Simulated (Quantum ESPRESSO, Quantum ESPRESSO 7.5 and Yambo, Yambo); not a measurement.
# Excitons of GeSe (puckered monolayer (GeS type)): kernels and approximations

Aim: the absorption spectrum of GeSe (puckered monolayer (GeS type)) with electron-hole interaction, and what each part of the kernel does.

Program: Quantum ESPRESSO 7.5 and Yambo 5.3.0. Level of theory: PBE and many-body steps on it, plane waves. Results are calculated unless marked as measured.

**1. Starting point**

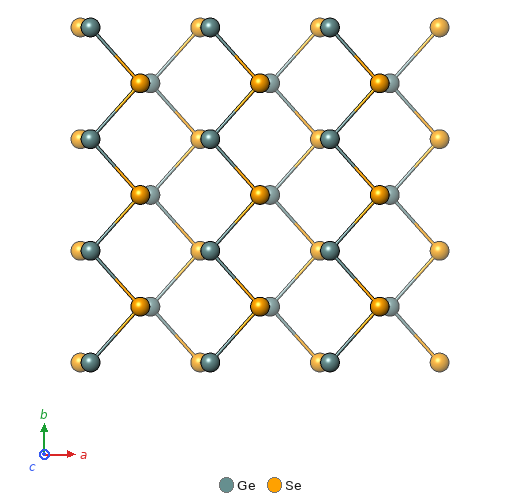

The cell as given, from above (germanium teal, selenium orange). 3×3×1 cells are drawn. Some periodic images of atoms are drawn too.

The cell holds 4 atoms: 2 Ge and 2 Se. Its edges and angles: a = 4.264 Å, b = 3.978 Å, c = 14.000 Å, α = 90.0°, β = 90.0°, γ = 90.0°. Vacuum lies along c.

The structure was relaxed with PBE. The runs that relaxed it are not among those shown.

**2. Empty states on the mesh, 6×6×1 mesh, 113 bands**

This step: Quantum ESPRESSO 7.5; DFT, PBE, plane waves, norm-conserving pseudopotentials.

The sums over transitions need many empty states on a uniform mesh; this step solves for them.

pw.in reads:

```
&control
  calculation = 'nscf'
  prefix = 'x'
  outdir = 'o'
  pseudo_dir = 'pseudo'
/
&system
  ibrav = 0
  nat = 4
  ntyp = 2
  ecutwfc = 116.0
  nbnd = 113
  force_symmorphic = .true.
/
&electrons
  conv_thr = 1e-9
  electron_maxstep = 80
  diago_full_acc = .true.
  diago_thr_init = 5e-6
/
ATOMIC_SPECIES
  Ge 72.63 Ge.upf
  Se 78.971 Se.upf
CELL_PARAMETERS angstrom
  4.2642688450 0.0000000000 0.0000000000
  0.0000000000 3.9777606120 0.0000000000
  0.0000000000 0.0000000000 14.0000000000
ATOMIC_POSITIONS crystal
  Ge 0.0923255785 0.0000000000 0.5864094126
  Se 0.5076744214 0.5000000000 0.5932777067
  Ge 0.5923255785 0.5000000000 0.4135901136
  Se 0.0076744214 0.0000000000 0.4067218195
K_POINTS automatic
  6 6 1 0 0 0
```

Launch:

```
OMP_NUM_THREADS=1 mpirun -n 8 pw.x -nk 4 -in pw.in > pw.out
```

What it wrote:

```text
Program PWSCF v.7.5 starts

     This program is part of the open-source Quantum ESPRESSO suite
     for quantum simulation of materials; please cite
         "P. Giannozzi et al., J. Phys.:Condens. Matter 21 395502 (2009);
         "P. Giannozzi et al., J. Phys.:Condens. Matter 29 465901 (2017);
         "P. Giannozzi et al., J. Chem. Phys. 152 154105 (2020);
     in publications or presentations arising from this work. More details at

     Atomic positions and unit cell read from directory:
     o/x.save/

     Message from routine setup:
[...]
-146.1900-146.1899-109.7190-109.7190-109.7181-109.7180-109.6843-109.6843
[...]
15.0817  15.5118  15.6631  15.8447  16.2968  16.4724  16.5674  16.9306
     [... 3 further rows ...]
    23.9998  24.0046  24.1808  24.3952  24.8177  24.8878  24.9268  25.1523
    25.6089

          k = 0.0000-0.5360 0.0000 ( 33802 PWs)   bands (ev):

     [... further k-points ...]

     highest occupied, lowest unoccupied level (ev):     0.9846    2.5719

     XML data file, pseudopotentials, collected wavefunctions

=------------------------------------------------------------------------------=
   JOB DONE.
=------------------------------------------------------------------------------=
```

Run time: 73 s. Hardware: 8 MPI ranks of Arm Neoverse V1, shared host; peak memory 2 GiB.

This step gave:

| Item | Value |
| --- | --- |
| gap | 1.587 eV |
| k of the valence top | 0.3333, 0, 0 |
| k of the conduction bottom | 0, 0.3333, 0 |
| least direct gap | 1.591 eV |
| k points computed | 16 |
| lowest point of the top converged band, above the valence top | 24.33 eV |

On this mesh the gap is 1.587 eV.

The density comes from a self-consistent run that is not shown.

**3. Conversion and set-up**

This step: Yambo 5.3.0; conversion and set-up on PBE, plane waves, norm-conserving pseudopotentials.

The states are converted to the many-body program's format and the q mesh is built.

Launch:

```
(cd o/x.save; p2y > p2y.log; mv SAVE ../..); yambo > setup.log
```

What it wrote:

```text
 Yambo, version 5.3.0

 [02] CORE Variables Setup
 =========================

  [02.01] Unit cells
  ==================

  Cell kind             :  Unknown
  Atoms in the cell     :  Ge  Se
  number of Ge atoms    :  2
  number of Se atoms    :  2

  List of atomic masses
  Mass of Ge    :  72.63000
  Mass of Se    :  78.97100

  List of atomic coordinates    : [cc]
  Ge1       :   0.74399   0.00000  15.51414  order 1
  Ge2       :   4.77314   3.75844  10.94201  order 3
  Se1       :   4.09099   3.75844  15.69585  order 2
  Se2       :   0.06184   0.00000  10.76030  order 4

[...]
K/Q-points units:
 rlu = crystal or reduced units; cc = cartesian coordinates; iku = interal k-units

 Q [ 1]         [rlu]:  0.000000  0.000000  0.000000
 Q [ 2]         [rlu]:  0.000000  0.166667  0.000000
 Q [ 3]         [rlu]:  0.000000  0.333333  0.000000
[...]
Q [ 8]         [rlu]:  0.166667 -0.500000  0.000000
 Q [ 9]         [rlu]:  0.333333  0.000000  0.000000
 Q [10]         [rlu]:  0.333333  0.166667  0.000000
     [... 4 further rows ...]
 Q [15]         [rlu]: -0.500000  0.333333  0.000000
 Q [16]         [rlu]: -0.500000 -0.500000  0.000000

  [03.01] X indexes
  =================

   [03.01.01] Sigma indexes
   ========================

 [06] Game Over & Game summary
```

**4. Screening and self-energy, 6×6×1 mesh, 113 bands, screening to 88.4 eV**

Now the one-shot GW correction: screening in the RPA, then the self-energy of the levels asked for.

This step: G0W0 on PBE, plane waves, norm-conserving pseudopotentials.

gw1.in reads:

```
HF_and_locXC
gw0
dyson
ppa
em1d
rim_cut
rim_w
RandQpts= 3000000
RandGvec= 100 RL
CUTGeo= "slab z"
RandGvecW= 9 RL
EXXRLvcs= 116 Ry
VXCRLvcs= 464 Ry
Chimod= "HARTREE"
% BndsRnXp
 1 | 113 |
%
NGsBlkXp= 6.5 Ry
% LongDrXp
 1 | 1 | 0 |
%
% GbndRnge
 1 | 113 |
%
DysSolver= "n"
ExtendOut
PPAPntXp= 27.21138 eV
% QPkrange
 9 | 9 | 45 | 48 |
 3 | 3 | 45 | 48 |
 1 | 1 | 45 | 48 |
%
```

Launch:

```
OMP_NUM_THREADS=2 mpirun -n 4 yambo -F gw1.in -J gw1 -C gw1 > gw1.log
```

What it wrote:

```text
 Yambo, version 5.3.0

 [02] CORE Variables Setup
 =========================

  [... cell, symmetries and grids as in the set-up ...]

  [02.05] Energies & Occupations
  ==============================

  [X] === General ===
  [X] Electronic Temperature                        :  0.000000  0.000000 [eV K]
  [X] Bosonic    Temperature                        :  0.000000  0.000000 [eV K]
  [X] Finite Temperature mode                       : no
  [X] El. density                                   :  0.38742E+24 [cm-3]
[...]
QP @ state[ 2 ] b range                          :   45   48
  QP @ state[ 3 ] K range                          :   9   9
  QP @ state[ 3 ] b range                          :   45   48
  GF energies kind                                 : Perdew, Burke & Ernzerhof(X)+Perdew, Burke & Ernzerhof(C)
  GF WF`s kind                                     : Perdew, Burke & Ernzerhof(X)+Perdew, Burke & Ernzerhof(C)
  Xs energies kind                                 : Perdew, Burke & Ernzerhof(X)+Perdew, Burke & Ernzerhof(C)
  Xs WF`s kind                                     : Perdew, Burke & Ernzerhof(X)+Perdew, Burke & Ernzerhof(C)

 [14] Game Over & Game summary
```

This step gave:

| Item | Value |
| --- | --- |
| G0W0 gap on the points computed | 2.252 eV |
| starting gap on the mesh | 1.587 eV |
| k of the valence top | 0.3333, 0, 0 |
| k of the conduction bottom | 0.3333, 0, 0 |
| least direct G0W0 gap on the computed points | 2.252 eV |

The gap on the mesh goes from 1.59 eV to 2.25 eV, a correction of +0.66 eV.

The gap opens by 0.665 eV; the next steps shift the empty bands rigidly by 0.661 eV.

**5. Empty states on the mesh, 6×6×1 mesh, 74 bands**

This step: Quantum ESPRESSO 7.5; DFT, PBE, plane waves, norm-conserving pseudopotentials.

pw.in, as its differences from that of step 2:

```diff
@@ -11,3 +11,3 @@
   ecutwfc = 116.0
-  nbnd = 113
+  nbnd = 74
   force_symmorphic = .true.
```

Launch:

```
OMP_NUM_THREADS=1 mpirun -n 8 pw.x -nk 4 -in pw.in > pw.out
```

What it wrote:

```text
[banner, memory and clock lines left out]
Program PWSCF v.7.5 starts

     Atomic positions and unit cell read from directory:
     o/x.save/

     Message from routine setup:
     using ibrav=0 with symmetry is DISCOURAGED, use correct ibrav instead

     bravais-lattice index     =            0
     lattice parameter (alat)  =       8.0583  a.u.
     unit-cell volume          =    1602.5362 (a.u.)^3
     number of atoms/cell      =            4
     number of atomic types    =            2
     number of electrons       =        92.00
[...]
14.2571  14.4045

          k = 0.0000 0.3573 0.0000 ( 33844 PWs)   bands (ev):

  -206.7356-206.7355-162.5736-162.5736-146.2237-146.2237-146.2217-146.2216
  -146.1900-146.1899-109.7190-109.7190-109.7181-109.7180-109.6843-109.6843
[...]
8.4661   9.5374   9.6403   9.7209  10.3774  11.5664  11.6839  11.9114
    12.3957  12.7270  12.9852  13.3675  14.2424  14.3800  14.4220  14.9578
    15.0817  15.5118

          k = 0.0000-0.5360 0.0000 ( 33802 PWs)   bands (ev):

     [... further k-points ...]

     highest occupied, lowest unoccupied level (ev):     0.9846    2.5719

     XML data file, pseudopotentials, collected wavefunctions
```

It took 29 s on 8 MPI ranks; peak memory 1.6 GiB.

This step gave:

```
gap                                                           : 1.587 eV
k of the valence top                                          : 0.3333, 0, 0
k of the conduction bottom                                    : 0, 0.3333, 0
least direct gap                                              : 1.591 eV
k points computed                                             : 16
lowest point of the top converged band, above the valence top : 13.42 eV
```

On this mesh the gap is 1.587 eV.

**6. Conversion and set-up**

This step: Yambo 5.3.0; conversion and set-up on PBE, plane waves, norm-conserving pseudopotentials.

Launch:

```
(cd o/x.save; p2y > p2y.log; mv SAVE ../..); yambo > setup.log
```

What it wrote:

```text
 Yambo, version 5.3.0

 [02] CORE Variables Setup
 =========================

  [02.01] Unit cells
  ==================

  Cell kind             :  Unknown
  Atoms in the cell     :  Ge  Se
  number of Ge atoms    :  2
  number of Se atoms    :  2

  List of atomic masses
  Mass of Ge    :  72.63000
  Mass of Se    :  78.97100

  List of atomic coordinates    : [cc]
  Ge1       :   0.74399   0.00000  15.51414  order 1
  Ge2       :   4.77314   3.75844  10.94201  order 3
  Se1       :   4.09099   3.75844  15.69585  order 2
  Se2       :   0.06184   0.00000  10.76030  order 4

[...]
K/Q-points units:
 rlu = crystal or reduced units; cc = cartesian coordinates; iku = interal k-units

 Q [ 1]         [rlu]:  0.000000  0.000000  0.000000
 Q [ 2]         [rlu]:  0.000000  0.166667  0.000000
 Q [ 3]         [rlu]:  0.000000  0.333333  0.000000
[...]
Q [ 8]         [rlu]:  0.166667 -0.500000  0.000000
 Q [ 9]         [rlu]:  0.333333  0.000000  0.000000
 Q [10]         [rlu]:  0.333333  0.166667  0.000000
     [... 4 further rows ...]
 Q [15]         [rlu]: -0.500000  0.333333  0.000000
 Q [16]         [rlu]: -0.500000 -0.500000  0.000000

  [03.01] X indexes
  =================

   [03.01.01] Sigma indexes
   ========================

 [06] Game Over & Game summary
```

[end of part 1 of 5]

[Paths, hosts, dates, memory and timing lines, banners, echoed tables and standing remarks are left out of the program output.]

[Logs are printed without paths, hosts, clocks, repeated set-up lines and the standing remarks that a program may print on its own settings, such as how far it seeks lower states.]

[Runs of the session that timed out or met a known fault of the program may be left out.]

[Hosts, paths, dates, database ids (printed as entryN), source tags and the programs' standing remarks are cut or masked in the printed files.]
